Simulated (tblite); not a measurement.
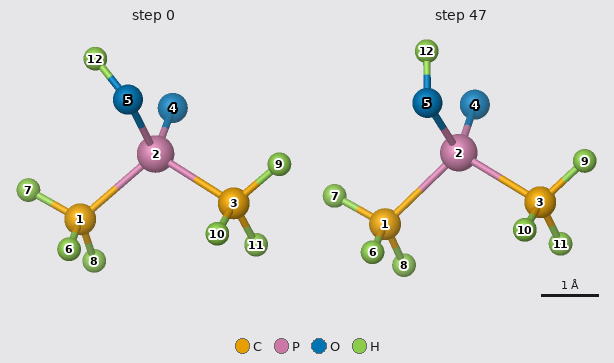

The structure of C2H7O2P before (left) and after (right) a relaxation, at one scale.

The picture is a ball-and-stick view, seen at a tilt.

Computed with tblite 0.8.0, GFN2-xTB geometry optimisation, gas phase. 

Q: Summarise the run.

A: The energy falls by 4.44 kcal/mol in 47 geometry steps. H12 moves most after the best rigid fit: 0.46 Å. Largest moves by element: H 0.46 Å, O 0.15 Å, C 0.10 Å, P 0.07 Å. Among the contacts that change: C1–P2 1.774 → 1.829 Å, P2–O4 1.499 → 1.468 Å, C1–H6 1.104 → 1.085 Å, O5–H12 0.974 → 0.959 Å. Among the angles between lasting bonds that change: P2–O5–H12 113.0° → 107.0°, P2–C1–H7 110.7° → 108.1°, H9–C3–H10 107.4° → 110.0°. Among other motions, groups turn about P2–O5 by about 40°. Cost: 0.15 s on 1 thread of Arm Neoverse V2, with other jobs on the host.
